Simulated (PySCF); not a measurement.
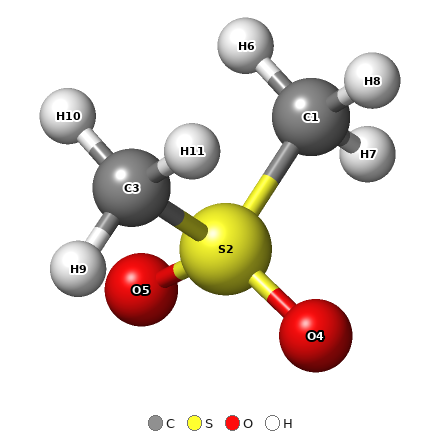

C₂H₆O₂S, SMILES CS(C)(=O)=O. Vertical core-electron binding energies by ΔSCF (SCAN, pcX-2 on the ionised atom, pcseg-1 elsewhere, spin-free X2C; PySCF 2.14.0, at a PBE0-D3(BJ)/def2-SVP geometry (no frequency check)), gas phase, against the vacuum level. One atom of each kind was ionised; within a panel, areas follow the number of like atoms and 2j + 1 (2p levels are split by first-order spin-orbit coupling, an approximation), Gaussians of 0.8 eV full width. Only the regions named are shown.

Q: Predict the S 2p photoelectron lines.

A:
```csv
level,atoms,binding energy (eV)
S 2p1/2,S2,175.3
S 2p3/2,S2,174.0
```

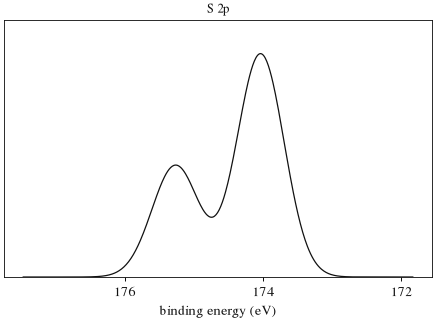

Cost: the PySCF run behind this (11 atoms in its input) needed 26 s on one thread of Intel Xeon Platinum 8375C, with a peak memory of 0.44 GiB. The host was shared, so the time is rough.
